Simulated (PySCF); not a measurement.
## Electronic structure of C₆H₁₂O₂Si (SMILES CC(=O)O[C@H]1CC[SiH2]C1) in real space

```xyz
21

C     3.3089   -0.3975   -1.2444
C     2.0147   -0.8190   -0.6116
O     1.8253   -1.8631   -0.0446
O     1.0761    0.1267   -0.7621
C    -0.2211   -0.1491   -0.2309
C    -0.2882    0.1200    1.2733
C    -1.7495   -0.0345    1.7134
Si   -2.7284    0.6920    0.2520
C    -1.2492    0.7238   -0.9411
H     4.0672   -1.1711   -1.0812
H     3.6415    0.5594   -0.8177
H     3.1584   -0.2374   -2.3220
H    -0.4360   -1.2181   -0.4011
H     0.0604    1.1533    1.4473
H     0.3916   -0.5557    1.8135
H    -2.0070   -1.1011    1.8250
H    -1.9511    0.4452    2.6820
H    -3.8483   -0.1874   -0.2043
H    -3.2801    2.0582    0.5074
H    -1.4550    0.3841   -1.9661
H    -0.8570    1.7528   -1.0039
```

Geometry: PBE0-D3(BJ)/def2-SVP.

Level of theory: CAM-B3LYP/def2-SVPD, SCF density, gas phase in PySCF.

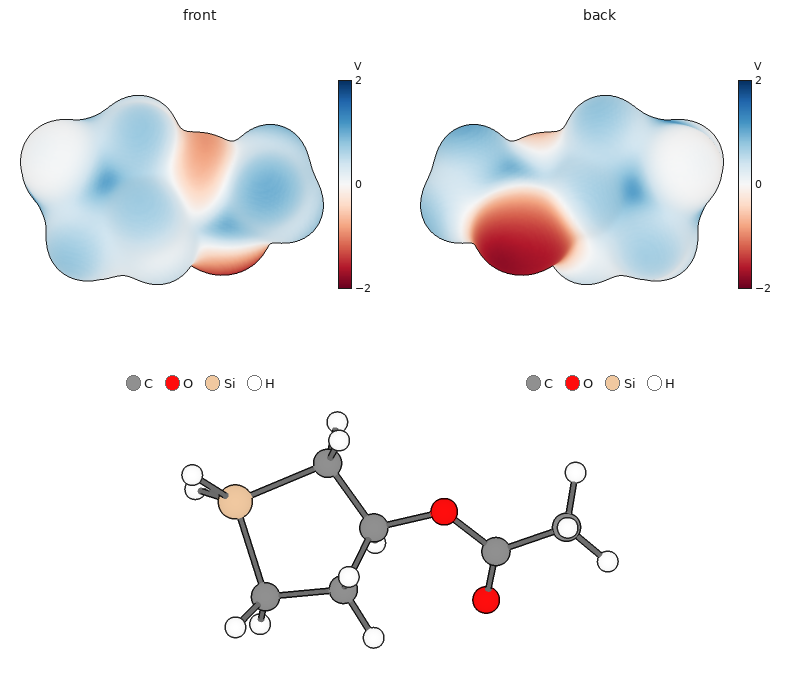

Figure 1. The electrostatic potential painted on the density surface at 0.002 e/bohr³, seen from the front and from behind; red is negative and blue positive. The bare structure is drawn below in the same view.

### Where is the surface potential most negative and most positive?

The most negative region (about −1.7 V, or −39 kcal/mol for a unit charge) lies over O3, the most positive (about +1.1 V, or +25 kcal/mol for a unit charge) over Si8. O3 is a likely acceptor of a hydrogen bond.

### What dipole moment does the calculation give?

Its dipole moment is 1.75 D.

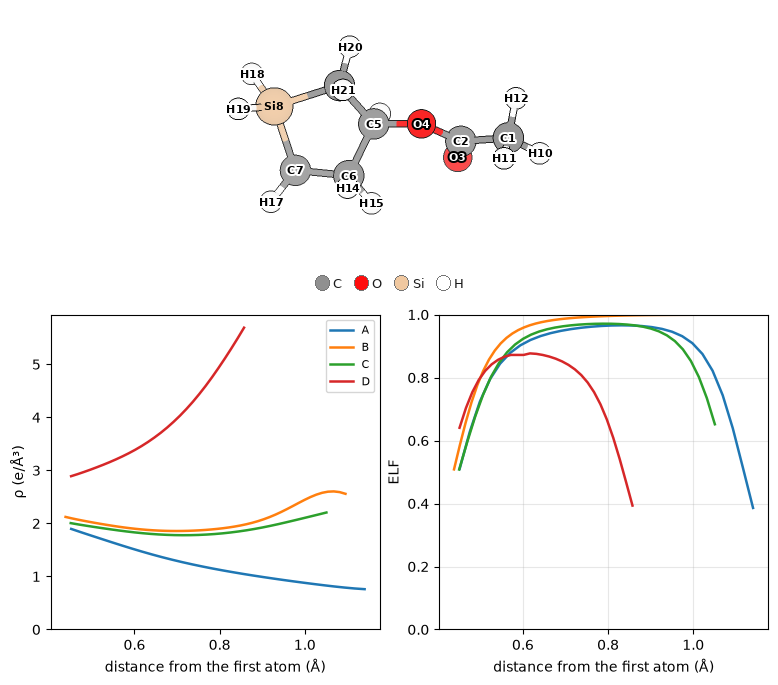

Figure 2. Electron density and ELF along straight lines between neighbouring atoms. The curves leave out the atomic cores. The structure is drawn too.

### Which curve belongs to which contact (C–C, C–H, C–O and C–Si)? The first atom named is at distance zero.

Curve A: C–Si (1.90 Å): ρ at the midpoint is about 0.93 e/Å³; the ELF peaks at about 0.95 between the atoms (a shared electron pair). Curve B: C–H (1.10 Å): the density is about 2 e/Å³ at the midpoint; the ELF climbs to about 1 towards the hydrogen, as it does in any bond to H: an ordinary covalent bond to hydrogen. Curve C: C–C (1.50 Å): ρ at the midpoint is about 1.8 e/Å³; the ELF peaks at about 1 between the atoms (localised, covalent bonding). Curve D: C–O (1.20 Å): ρ at the midpoint is about 3.4 e/Å³; the ELF peaks at about 0.90 between the atoms: a multiple bond.

The TDDFT CAM-B3LYP/def2-SVPD run behind this (21 atoms in its input) took 19 min on one thread of Arm Neoverse N1, with a peak memory of 1.6 GiB. The host was shared with other jobs.
